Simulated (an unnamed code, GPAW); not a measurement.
# Dielectric function and optical constants of MgAg2S2 (model structure)

Aim: the dielectric function of MgAg2S2 (model structure), and the optical constants that follow from it. The cell was made here by substitution or stacking, whether or not such a phase is known. It was built so: All Ca replaced by Mg and Cu replaced by Ag in the P-3m1 structure of CaCu2S2. The cell is first relaxed with the unnamed code.

Method: DFT, PBE, plane-wave PAW (GPAW data sets), scalar-relativistic, RPA, optical limit, in GPAW 26.7.0.

### 1. Set-up

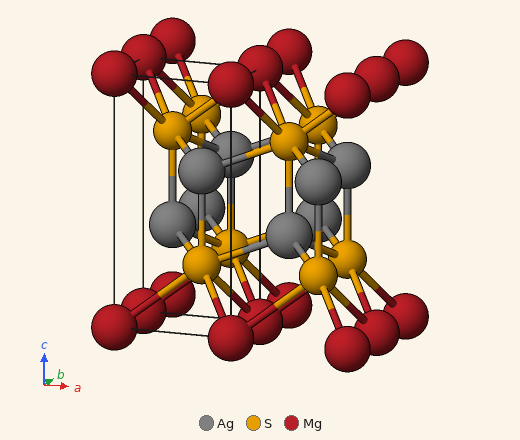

Start, viewed slightly off an axis; silver grey, sulfur orange, magnesium red. 2×2×1 cells are drawn. Bonds to atoms that aren't drawn are left out. Some periodic images of atoms are drawn too.

### 2. Relaxation

Spectra hang on bond lengths, so the cell is first brought to its minimum.

This step: DFT, PBE, plane-wave PAW, default files, scalar-relativistic, relaxation (unnamed code).

The input, input.yaml:

```yaml
crystal:
  lattice:
    - [3.8909014985, 0.0, 0.0]
    - [-1.9454507492, 3.3696195413, 0.0]
    - [0.0, 0.0, 6.44171338]
  atoms:
    - { symbol: Ag, position: [0.6666666667, 0.3333333333, 0.62351] }
    - { symbol: Ag, position: [0.3333333333, 0.6666666667, 0.37649] }
    - { symbol: S, position: [0.6666666667, 0.3333333333, 0.2537] }
    - { symbol: S, position: [0.3333333333, 0.6666666667, 0.7463] }
    - { symbol: Mg, position: [0.0, 0.0, 0.0] }
kpoints:
  mp_grid: { grid: [7, 7, 4] }
scf:
  occupations: { method: fermi_dirac, width: 0.05 }
hamiltonian:
  xc: pbe
output:
  forces: true
  stress: true
relax:
  f_tol: 0.02
  max_steps: 50
  cell: {}
```

Command:

```sh
> dft run input.yaml --threads 1 --pin off --max-ram 4096MiB --backend cpu --events-out ev --progress --plain --runs-dir out
```

Numbers of over 12 decimals in the logs are rounded to 6 here.

The program printed:

```text
Engine: dft, aarch64-unknown-linux-gnu
Pseudopotentials: kind: paw
Pseudopotential: Ag, paw, valence charge 19, recommended cutoff 420 eV (normal), Ag.paw
Pseudopotential: S, paw, valence charge 6, recommended cutoff 420 eV (normal), S.paw
Pseudopotential: Mg, paw, valence charge 10, recommended cutoff 420 eV (normal), Mg.paw
Functional definition: PBE
  parameter kappa = 0.804
  parameter beta = 0.066725
  exchange = pbe_x(kappa = kappa, mu = beta*pi^2/3)
  correlation = pbe_c(beta = beta)
Crystal: 5 atoms, lattice volume = 84.456 Å³
Basis set: ecut = 420 eV, 1677 PW (Γ), exchange–correlation on 54×54×90 points (8 copies of the dense FFT grid, shifted against one another)
Bands: 36, of which v1, the nominal top of the filled ones, is band 30 counted from 1 (29 counted from 0)
Symmetry: 12 space group operations
Space group: P-3m1 (ITA 164), of the structure as read, at distance tolerance 4.4e-5 Å
k-points: 28 of 196
Non-local potential: Ag, projectors of the file, l = 0: 3, l = 1: 2, l = 2: 2, l = 3: 1
Non-local potential: S, projectors of the file, l = 0: 2, l = 1: 2, l = 2: 2
Non-local potential: Mg, projectors of the file, l = 0: 3, l = 1: 2, l = 2: 1
PAW form: soft (Blöchl's): semilocal exchange-correlation on the pseudo side does not see the compensation charge
PAW one-centre angular grid: Ag, 590 points (default); XC on 64 Gauss nodes
PAW one-centre angular grid: S, 110 points (default); XC on 64 Gauss nodes
PAW one-centre angular grid: Mg, 110 points (default); XC on 64 Gauss nodes
Initial density: superposition of atomic densities (neutral atoms: chi_scale 0, normalization atom), corrected by the library's trained network
Initial wavefunctions: pseudopotential atomic-orbital guess
Functional: x = pbe(κ = 0.804, μ = 0.219515), c = pbe(β = 0.066725)
SCF iter   1: F=—  HF=-18909.740107 eV  |F-HF|=—  |Δ(HF+E_count)|=         —  Δρ=2.90e-3  dr2=7.35e-3  ethr=1.77e-3  ⟨swp⟩=5.9  Hψ=3965  notcnv=0  defer=2
preconditioner: auto → Resta (q_TF=auto, 2.577 Å⁻¹)  ε∞=6.9  [insulator: Δε(μ)=1.094 eV  Ē_g=9.946 eV  σ=0.050 eV  W_gap=0.61  n_scr=22 (ndim 8)  ℏωp=24.2 eV  f_vac=0.009  D(μ)=0.15/eV (n_scr^D=0)  ε∞_Penn≈6.9]
SCF iter   2: F=—  HF=-18909.738654 eV  |F-HF|=—  |Δ(HF+E_count)|=   1.45e-3  Δρ=1.05e-3  dr2=6.20e-4  ethr=1.22e-5  ⟨swp⟩=2.2  Hψ=1770  notcnv=0  defer=4
SCF iter   3: F=—  HF=-18909.738724 eV  |F-HF|=—  |Δ(HF+E_count)|=   7.00e-5  Δρ=5.13e-4  dr2=1.93e-4  ethr=1.03e-6  ⟨swp⟩=2.1  Hψ=1727  notcnv=0  defer=4
SCF iter   4: F=—  HF=-18909.738772 eV  |F-HF|=—  |Δ(HF+E_count)|=   4.81e-5  Δρ=1.03e-4  dr2=9.21e-6  ethr=3.22e-7  ⟨swp⟩=2.0  Hψ=1418  notcnv=0  defer=4
SCF iter   5: F=—  HF=-18909.738645 eV  |F-HF|=—  |Δ(HF+E_count)|=   1.27e-4  Δρ=2.68e-5  dr2=5.56e-7  ethr=1.53e-8  ⟨swp⟩=2.0  Hψ=1715  notcnv=0  defer=4
SCF iter   6: F=-18909.738645 eV  HF=-18909.738645 eV  |F-HF|=4.95e-8  |Δ(HF+E_count)|=   1.95e-8  Δρ=1.04e-5  dr2=7.13e-8  ethr=1.67e-10  ⟨swp⟩=4.0  Hψ=3581  notcnv=0
SCF 1 converged in 6 iterations: F = -18909.738645 eV  dr2 = 7.13e-8
  greatest PAW one-centre occupation: 1.000 electrons in one spin orbital (limit 2), on the Ag atom at site 1 (counted from 0), in its partial waves of l = 0
relax step   1: F+E_penalty+E_count = -18909.73864544 eV  Δ(F+E_penalty+E_count) = +0.000e0 eV  max|allowed force component| = 4.187e0 eV/Å  Δτ_max = 0.0000 Å  P = +21.470 GPa  Ω = 84.456 Å³  (6 SCF iters, dr2 threshold 1.00e-7 eV, accepted)
Crystal: 5 atoms, lattice volume = 91.002 Å³
Basis set: ecut = 420 eV, 1773 PW (Γ), exchange–correlation on 54×54×90 points (8 copies of the dense FFT grid, shifted against one another)
Initial density: handed on by an earlier stage of this run
Initial wavefunctions: those handed on with the density
iter 1 solved again at ethr=3.79e-4 eV; its pass at ethr=3.10e-3 eV (dr2=2.27e-1 eV) is discarded
SCF iter   1: F=—  HF=-18911.313493 eV  |F-HF|=—  |Δ(HF+E_count)|=         —  Δρ=1.25e-2  dr2=2.29e-1  ethr=3.79e-4  ⟨swp⟩=1.0  Hψ=5550  notcnv=0
preconditioner: auto → Resta (q_TF=auto, 2.545 Å⁻¹)  ε∞=7.2  [insulator: Δε(μ)=0.310 eV  Ē_g=9.387 eV  σ=0.050 eV  W_gap=0.87  n_scr=22 (ndim 8)  ℏωp=23.4 eV  f_vac=0.023  D(μ)=0.04/eV (n_scr^D=0)  ε∞_Penn≈7.2]
SCF iter   2: F=—  HF=-18911.261433 eV  |F-HF|=—  |Δ(HF+E_count)|=   5.21e-2  Δρ=4.57e-3  dr2=1.94e-2  ethr=3.79e-4  ⟨swp⟩=2.0  Hψ=1502  notcnv=0
SCF iter   3: F=—  HF=-18911.256960 eV  |F-HF|=—  |Δ(HF+E_count)|=   4.47e-3  Δρ=1.95e-3  dr2=3.19e-3  ethr=3.23e-5  ⟨swp⟩=2.4  Hψ=1575  notcnv=0
SCF iter   4: F=—  HF=-18911.256756 eV  |F-HF|=—  |Δ(HF+E_count)|=   2.03e-4  Δρ=5.26e-4  dr2=3.00e-4  ethr=5.32e-6  ⟨swp⟩=2.1  Hψ=1472  notcnv=0
SCF iter   5: F=—  HF=-18911.256886 eV  |F-HF|=—  |Δ(HF+E_count)|=   1.30e-4  Δρ=1.32e-4  dr2=1.87e-5  ethr=5.01e-7  ⟨swp⟩=2.0  Hψ=1454  notcnv=0
SCF iter   6: F=—  HF=-18911.256898 eV  |F-HF|=—  |Δ(HF+E_count)|=   1.15e-5  Δρ=2.76e-5  dr2=8.21e-7  ethr=3.12e-8  ⟨swp⟩=2.0  Hψ=1444  notcnv=0
SCF iter   7: F=-18911.256899 eV  HF=-18911.256899 eV  |F-HF|=3.48e-8  |Δ(HF+E_count)|=   9.31e-7  Δρ=8.93e-6  dr2=1.01e-7  ethr=8.33e-10  ⟨swp⟩=4.0  Hψ=3303  notcnv=0
SCF 2 converged in 7 iterations: F = -18911.256899 eV  dr2 = 1.01e-7
relax step   2: F+E_penalty+E_count = -18911.25689857 eV  Δ(F+E_penalty+E_count) = -1.518e0 eV  max|allowed force component| = 1.229e0 eV/Å  Δτ_max = 0.1997 Å  P = +5.715 GPa  Ω = 91.002 Å³  energy of the carried Pulay correction = -1.682e-3 eV  (7 SCF iters, dr2 threshold 5.00e-7 eV, accepted)
Crystal: 5 atoms, lattice volume = 95.275 Å³
Basis set: ecut = 420 eV, 1811 PW (Γ), exchange–correlation on 54×54×90 points (8 copies of the dense FFT grid, shifted against one another)
iter 1 solved again at ethr=8.83e-5 eV; its pass at ethr=3.10e-3 eV (dr2=5.30e-2 eV) is discarded
SCF iter   1: F=—  HF=-18911.532139 eV  |F-HF|=—  |Δ(HF+E_count)|=         —  Δρ=5.17e-3  dr2=5.32e-2  ethr=8.83e-5  ⟨swp⟩=1.1  Hψ=4700  notcnv=0
preconditioner: auto → Resta (q_TF=auto, 2.526 Å⁻¹)  ε∞=7.4  [insulator: Δε(μ)=0.218 eV  Ē_g=9.027 eV  σ=0.050 eV  W_gap=0.72  n_scr=22 (ndim 8)  ℏωp=22.8 eV  f_vac=0.022  D(μ)=0.08/eV (n_scr^D=0)  ε∞_Penn≈7.4]
SCF iter   2: F=—  HF=-18911.522455 eV  |F-HF|=—  |Δ(HF+E_count)|=   9.68e-3  Δρ=2.13e-3  dr2=6.69e-3  ethr=8.83e-5  ⟨swp⟩=2.4  Hψ=1443  notcnv=0
SCF iter   3: F=—  HF=-18911.521547 eV  |F-HF|=—  |Δ(HF+E_count)|=   9.08e-4  Δρ=7.85e-4  dr2=7.22e-4  ethr=1.12e-5  ⟨swp⟩=2.3  Hψ=1257  notcnv=0
SCF iter   4: F=—  HF=-18911.521613 eV  |F-HF|=—  |Δ(HF+E_count)|=   6.63e-5  Δρ=2.65e-4  dr2=8.24e-5  ethr=1.20e-6  ⟨swp⟩=2.2  Hψ=1283  notcnv=0
SCF iter   5: F=—  HF=-18911.521625 eV  |F-HF|=—  |Δ(HF+E_count)|=   1.20e-5  Δρ=6.84e-5  dr2=6.89e-6  ethr=1.37e-7  ⟨swp⟩=2.0  Hψ=1439  notcnv=0
SCF iter   6: F=-18911.521630 eV  HF=-18911.521630 eV  |F-HF|=3.66e-7  |Δ(HF+E_count)|=   4.55e-6  Δρ=1.93e-5  dr2=4.79e-7  ethr=8.33e-10  ⟨swp⟩=3.5  Hψ=4029  notcnv=0
SCF 3 converged in 6 iterations: F = -18911.521630 eV  dr2 = 4.79e-7
relax step   3: F+E_penalty+E_count = -18911.52163026 eV  Δ(F+E_penalty+E_count) = -2.647e-1 eV  max|allowed force component| = 5.113e-1 eV/Å  Δτ_max = 0.0740 Å  P = +0.956 GPa  Ω = 95.275 Å³  energy of the carried Pulay correction = -2.715e-3 eV  (6 SCF iters, dr2 threshold 5.00e-7 eV, accepted)
[...]
relax step   4: F+E_penalty+E_count = -18911.57392738 eV  Δ(F+E_penalty+E_count) = -5.230e-2 eV  max|allowed force component| = 1.471e-1 eV/Å  Δτ_max = 0.0759 Å  P = +0.114 GPa  Ω = 95.723 Å³  energy of the carried Pulay correction = -2.820e-3 eV  (6 SCF iters, dr2 threshold 5.00e-7 eV, accepted)
[...]
relax step   5: F+E_penalty+E_count = -18911.57990837 eV  Δ(F+E_penalty+E_count) = -5.981e-3 eV  max|allowed force component| = 9.225e-2 eV/Å  Δτ_max = 0.0109 Å  P = +0.052 GPa  Ω = 95.830 Å³  energy of the carried Pulay correction = -2.846e-3 eV  (5 SCF iters, dr2 threshold 5.00e-7 eV, accepted)
[...]
relax step   6: F+E_penalty+E_count = -18911.58380137 eV  Δ(F+E_penalty+E_count) = -3.893e-3 eV  max|allowed force component| = 8.184e-3 eV/Å  Δτ_max = 0.0199 Å  P = -0.262 GPa  Ω = 96.139 Å³  energy of the carried Pulay correction = -2.918e-3 eV  (5 SCF iters, dr2 threshold 5.00e-7 eV, accepted)
[...]
relax step   7: F+E_penalty+E_count = -18911.58427014 eV  Δ(F+E_penalty+E_count) = -4.688e-4 eV  max|allowed force component| = 4.443e-3 eV/Å  Δτ_max = 0.0009 Å  P = +0.108 GPa  Ω = 95.630 Å³  energy of the carried Pulay correction = -2.799e-3 eV  (5 SCF iters, dr2 threshold 2.41e-7 eV, accepted)
[...]
relax step   8: F+E_penalty+E_count = -18911.58428918 eV  Δ(F+E_penalty+E_count) = -1.904e-5 eV  max|allowed force component| = 4.334e-4 eV/Å  Δτ_max = 0.0011 Å  P = -0.002 GPa  Ω = 95.783 Å³  energy of the carried Pulay correction = -2.834e-3 eV  (4 SCF iters, dr2 threshold 3.09e-8 eV, accepted)
Basis set: ecut = 420 eV, 1907 PW (Γ), exchange–correlation on 54×54×96 points (8 copies of the dense FFT grid, shifted against one another)
Initial wavefunctions: pseudopotential atomic-orbital guess (no wavefunctions were taken with the density)
iter 1 solved again at ethr=7.18e-8 eV; its pass at ethr=3.10e-3 eV (dr2=4.31e-5 eV) is discarded
SCF iter   1: F=—  HF=-18911.585774 eV  |F-HF|=—  |Δ(HF+E_count)|=         —  Δρ=3.14e-4  dr2=7.70e-6  ethr=7.18e-8  ⟨swp⟩=3.5  Hψ=6359  notcnv=0
preconditioner: auto → Resta (q_TF=auto, 2.524 Å⁻¹)  ε∞=7.5  [insulator: Δε(μ)=0.173 eV  Ē_g=8.930 eV  σ=0.050 eV  W_gap=0.58  n_scr=22 (ndim 8)  ℏωp=22.8 eV  f_vac=0.017  D(μ)=0.12/eV (n_scr^D=0)  ε∞_Penn≈7.5]
SCF iter   2: F=—  HF=-18911.586051 eV  |F-HF|=—  |Δ(HF+E_count)|=   2.77e-4  Δρ=1.56e-4  dr2=1.82e-6  ethr=1.28e-8  ⟨swp⟩=2.0  Hψ=1664  notcnv=0
SCF iter   3: F=—  HF=-18911.586180 eV  |F-HF|=—  |Δ(HF+E_count)|=   1.29e-4  Δρ=3.60e-5  dr2=1.14e-7  ethr=3.04e-9  ⟨swp⟩=2.2  Hψ=1430  notcnv=0
SCF iter   4: F=—  HF=-18911.586186 eV  |F-HF|=—  |Δ(HF+E_count)|=   6.05e-6  Δρ=1.89e-6  dr2=1.73e-9  ethr=1.90e-10  ⟨swp⟩=2.0  Hψ=1833  notcnv=0
SCF iter   5: F=—  HF=-18911.586186 eV  |F-HF|=—  |Δ(HF+E_count)|=   3.47e-9  Δρ=3.06e-7  dr2=1.25e-10  ethr=2.88e-12  ⟨swp⟩=2.0  Hψ=1457  notcnv=0
SCF iter   6: F=-18911.586186 eV  HF=-18911.586186 eV  |F-HF|=3.64e-12  |Δ(HF+E_count)|=  4.37e-11  Δρ=1.11e-7  dr2=1.28e-11  ethr=1.00e-12  ⟨swp⟩=4.0  Hψ=3307  notcnv=0
SCF 9 converged in 6 iterations: F = -18911.586186 eV  dr2 = 1.28e-11
relax step   9: F+E_penalty+E_count = -18911.58618615 eV  Δ(F+E_penalty+E_count) = -1.897e-3 eV  max|allowed force component| = 1.977e-4 eV/Å  Δτ_max = 0.0000 Å  P = -0.016 GPa  Ω = 95.783 Å³  stress off target by 1.95e-2 GPa  SCF on the basis re-selected at this cell (its energy is not comparable with the rows above)  (6 SCF iters)
basis re-selected at this cell: Δ(F+E_penalty+E_count) = -1.897e-3 eV, ΔP = -0.013 GPa vs the last step (what re-selecting the basis moved, of the pressure what is left beyond the Pulay correction that the steps carried, after the strain that the cell walked since its last selection, with what the two solves' SCF thresholds leave and, on support functions, any second-order correction that the steps lacked; it is no measure of the basis error at this ecutwfc). The dense FFT grid was sized anew with the basis: this SCF ran on 27×27×48 points, the steps before it on 27×27×45, so part of this shift can come from that change (see relax.cell in the input reference). [rest of the remark cut]
SCF converged after 6 iterations
Free energy (F): -18911.586186 eV
Harris-Foulkes:  -18911.586186 eV  (|F-HF|=3.64e-12)
Internal energy: -18911.584985 eV  (E = F + TS)
E sigma→0 (E₀):  -18911.585585 eV
Entropy (-TS):   -0.001201 eV (-0.240 meV/atom)
Fermi energy:    9.532680 eV
--- Per-component energies (eV) ---
  E_band       = -1002.828876
  E_kinetic    = 1345.627888
  E_local      = -8224.432900  (includes V_loc(G=0)·N_el)
  E_nonlocal   = 315.515942
  E_hartree    = 3554.149762
  E_xc         = -592.057918
  E_vxc        = -680.919985  (∫ρ·V_xc dr)
  E_paw        = -9300.805171  (= ΣΔE_a)
  E_vpaw       = -866.919921  (= ΣTr[D̂ρ^β])
  E_aug_tail   = 0.000613  (compensation charges beyond the density's cutoff)
  E_ewald      = -6009.583200
  E_smearing   = -0.001201  (= −TS)
  E_closure    = -0.000000  (closes the sum)
  Σ components = -18911.586186   (vs F -18911.586186, Δ=0.00e0)
--- Forces (eV/Å), atoms counted from 1 ---
  atom   1  Ag    -0.00000000     0.00000000     0.00019768
  atom   2  Ag     0.00000000    -0.00000000    -0.00019768
  atom   3  S      0.00000000    -0.00000000    -0.00018009
  atom   4  S     -0.00000000     0.00000000     0.00018009
  atom   5  Mg     0.00000000    -0.00000000     0.00000000
  max |Σ_I F_I| component: 1.85e-17 eV/Å
--- Stress (GPa, compression-positive) ---
       -0.019482       0.000000      -0.000000
       -0.000000      -0.019482      -0.000000
       -0.000000      -0.000000      -0.007592
  P = ⅓ Tr σ = -0.0155 GPa (-0.155 kbar)
--- Relaxed structure (8 steps of the walk, 8 accepted, 1 SCFs on fresh bases) ---
  F+E_penalty+E_count = -18911.58618615 eV   max|allowed force component| = 1.977e-4 eV/Å   (the final SCF, on the basis selected at the relaxed cell)
  cell:  # Å, volume = 95.7825 Å³
    - [4.009531, -2.9747746065418824e-11, 0]
    - [-2.004766, 3.472356, 0]
    - [0, 0, 6.879682]
  atoms:
    - { symbol: Ag, position: [0.666667, 0.333333, 0.617272] }
    - { symbol: Ag, position: [0.333333, 0.666667, 0.382728] }
    - { symbol: S, position: [0.666667, 0.333333, 0.199925] }
    - { symbol: S, position: [0.333333, 0.666667, 0.800075] }
    - { symbol: Mg, position: [0, 0, -8.617451283009092e-19] }
```

Elapsed: 32 s, on 1 thread of Arm Neoverse V2, shared host; peak memory 0.39 GiB.

Step by step:

| step | energy less that of the first step (eV) | largest force component (eV/Å) | pressure (GPa) | volume (Å³) |
| --- | --- | --- | --- | --- |
| 1 | 0.0000 | 4.1875 | 21.47 | 84.46 |
| 2 | -1.5183 | 1.2292 | 5.72 | 91.00 |
| 3 | -1.7830 | 0.5113 | 0.96 | 95.28 |
| 4 | -1.8353 | 0.1471 | 0.11 | 95.72 |
| 5 | -1.8413 | 0.0922 | 0.05 | 95.83 |
| 6 | -1.8452 | 0.0082 | -0.26 | 96.14 |
| 7 | -1.8456 | 0.0044 | 0.11 | 95.63 |
| 8 | -1.8456 | 0.0004 | 0.00 | 95.78 |
| 9* | -1.8475 | 0.0002 | -0.02 | 95.78 |

Relaxation steps marked * repeat the geometry before them on a plane-wave basis chosen anew for their cell, so energy and pressure can jump there.

The run keeps the 12 symmetry operations that it works with, so distortions that break them were not tested.

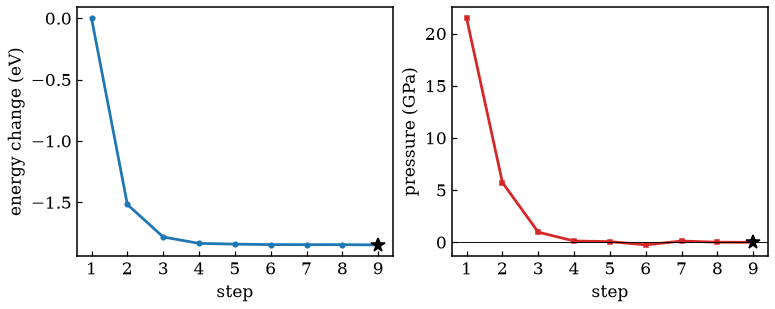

Energy and pressure along the relaxation. Stars mark steps on a basis chosen anew.

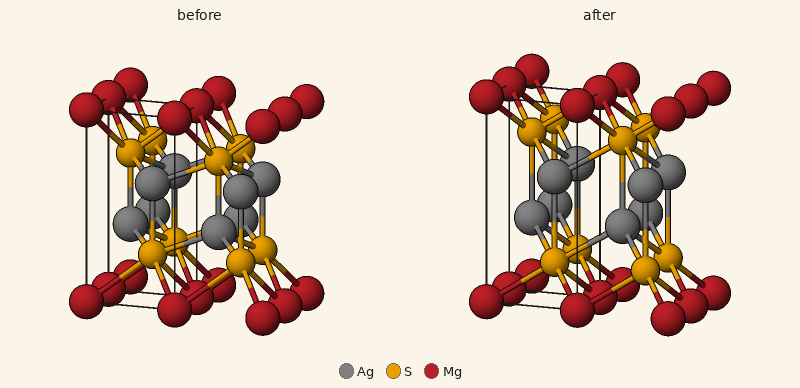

The structure before and after the relaxation, drawn at the same scale. Bonds to atoms that aren't drawn are left out.

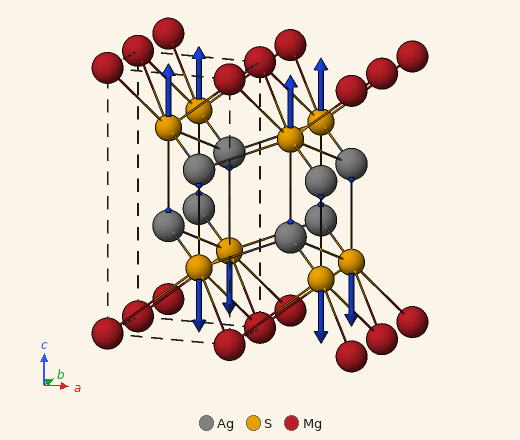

Displacements in the relaxation, exaggerated, measured against the changing cell; the longest in the cell stands for 0.37 Å. Bonds to atoms that aren't drawn are left out. 2×2×1 cells are drawn. Some periodic images of atoms are drawn too.

| conventional cell, symmetrised | before | after | change |
| --- | --- | --- | --- |
| a (Å) | 3.891 | 4.010 | +3.0 % |
| b (Å) | 3.891 | 4.010 | +3.0 % |
| c (Å) | 6.442 | 6.880 | +6.8 % |
| volume (Å³/atom) | 16.89 | 19.16 | +13.4 % |

The atoms that moved most (Å, as changes of fractional coordinates times the final cell):

| atom | dx | dy | dz | length |
| --- | --- | --- | --- | --- |
| S4 | 0.000 | 0.000 | 0.370 | 0.370 |
| S3 | 0.000 | 0.000 | -0.370 | 0.370 |
| Ag2 | 0.000 | 0.000 | 0.043 | 0.043 |
| Ag1 | 0.000 | 0.000 | -0.043 | 0.043 |

Final coordinates:

```cif
data_structure
_symmetry_space_group_name_H-M 'P 1'
_symmetry_Int_Tables_number 1
_cell_length_a 4.0095
_cell_length_b 4.0095
_cell_length_c 6.8797
_cell_angle_alpha 90.000
_cell_angle_beta 90.000
_cell_angle_gamma 120.000
_cell_volume 95.78
loop_
_atom_site_label
_atom_site_type_symbol
_atom_site_fract_x
_atom_site_fract_y
_atom_site_fract_z
_atom_site_occupancy
Ag1 Ag 0.66667 0.33333 0.61727 1
Ag2 Ag 0.33333 0.66667 0.38273 1
S3 S 0.66667 0.33333 0.19992 1
S4 S 0.33333 0.66667 0.80008 1
Mg5 Mg 0.00000 0.00000 0.00000 1
```

The relaxation ends with a largest force component of 2.0e-4 eV/Å and a pressure of -0.02 GPa.

(Part 1 of 2 ends here.)

[Machine, clock and banner lines and Python warnings are left out of the logs.]

[Logs are printed without paths, hosts, clocks, repeated set-up lines and the standing remarks that a program may print on its own settings, such as how far it seeks lower states.]

[Hosts, paths, dates, database ids (printed as entryN), source tags and the programs' standing remarks are cut or masked in the printed files.]
